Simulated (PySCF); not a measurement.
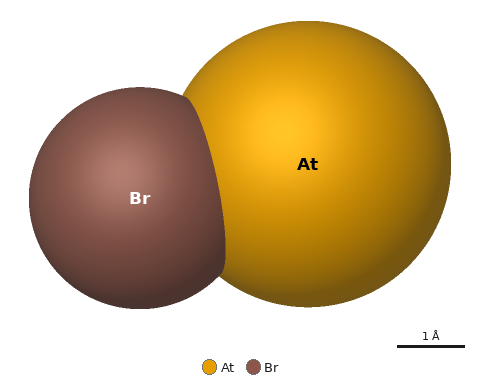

A diatomic species, drawn at its CCSD(T)/cc-pVDZ(-PP) bond length. The species is neutral and a spin singlet. Program: PySCF 2.14.0; At cc-pVDZ-PP with ECP60, Br cc-pVDZ-PP with ECP10; scalar-relativistic core potentials.

Give the equilibrium distance, the harmonic wavenumber and the dissociation energy to ground-configuration atoms with CCSD(T)/cc-pVDZ(-PP); HF/cc-pVDZ(-PP); PBE/cc-pVDZ(-PP); PBEsol/cc-pVDZ(-PP); SCS-MP2/cc-pVDZ(-PP); wB97X/cc-pVDZ(-PP).

The species is AtBr.

```csv
level,r_e (Å),ω_e (cm⁻¹),D_e (eV)
CCSD(T)/cc-pVDZ(-PP),2.632,221,1.54
HF/cc-pVDZ(-PP),2.588,250,0.47
PBE/cc-pVDZ(-PP),2.620,226,2.18
PBEsol/cc-pVDZ(-PP),2.595,234,2.41
SCS-MP2/cc-pVDZ(-PP),2.615,233,1.52
wB97X/cc-pVDZ(-PP),2.585,246,1.78
```
